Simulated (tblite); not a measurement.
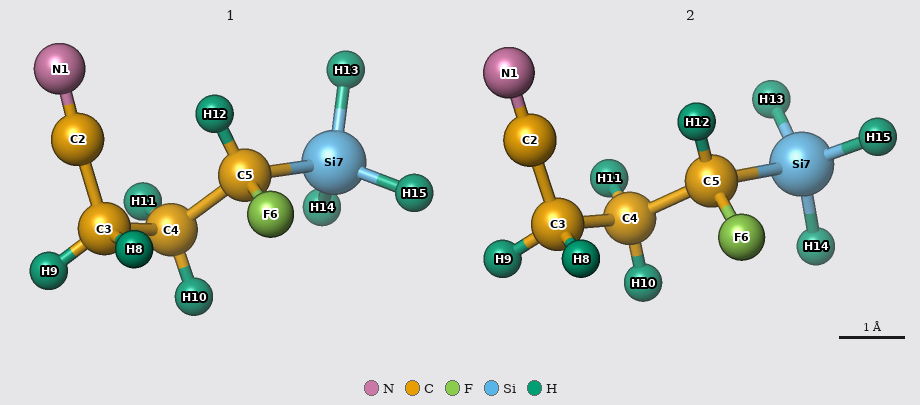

Two geometries of C₄H₈FNSi, drawn at one scale. One is the start of a relaxation, the other its converged end. Style: ball-and-stick. Shown at a tilt.

Theory: GFN2-xTB geometry optimisation, gas phase in tblite. 

Q: Which one is relaxed?

A: Structure 2 is the relaxed one. The atom that moves furthest after the best rigid fit is H13 (1.04 Å). By element the largest moves are H 1.04 Å, F 0.42 Å, N 0.36 Å, C 0.21 Å, Si 0.13 Å. Near-neighbour distances that change, for instance: C5–Si7 1.846 → 1.924 Å, C3–C4 1.504 → 1.537 Å, Si7–H15 1.487 → 1.458 Å, C2–C3 1.467 → 1.440 Å. Bond angles that change, for instance: C3–C4–C5 104.4° → 112.0°, C5–Si7–H14 114.7° → 107.3°, H13–Si7–H15 105.8° → 112.6°. Among other motions, groups turn about C5–Si7 by about 55°. After 136 geometry steps the energy has fallen by 8.74 kcal/mol. The run took 1.3 s on 1 thread of Arm Neoverse N1 (shared host).
